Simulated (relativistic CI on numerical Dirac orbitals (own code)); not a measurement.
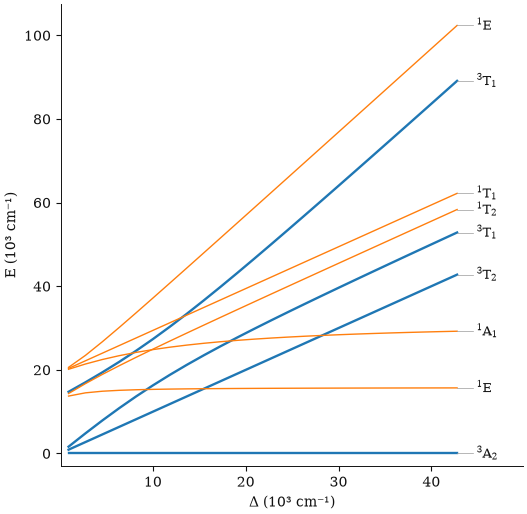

Term energies above the ground term against the cubic field splitting, with B = 910 cm⁻¹, C = 4,260 cm⁻¹. Parametric ligand-field model of a d shell (Racah B and C, crystal field, no spin-orbit coupling), computed by exact diagonalisation. Parity subscripts are left off.

**For which dⁿ configuration and site is this Tanabe–Sugano diagram drawn?**

d⁸ in an octahedral field (d² in a tetrahedral field gives the same diagram). The ground term is ³A₂ over the whole range. At Δ = 39,130 cm⁻¹ the lowest spin-allowed transitions from ³A₂ go to ³T₂ at 39,100 cm⁻¹ (256 nm), ³T₁ at 49,100 cm⁻¹ (204 nm) and ³T₁ at 81,900 cm⁻¹ (122 nm).
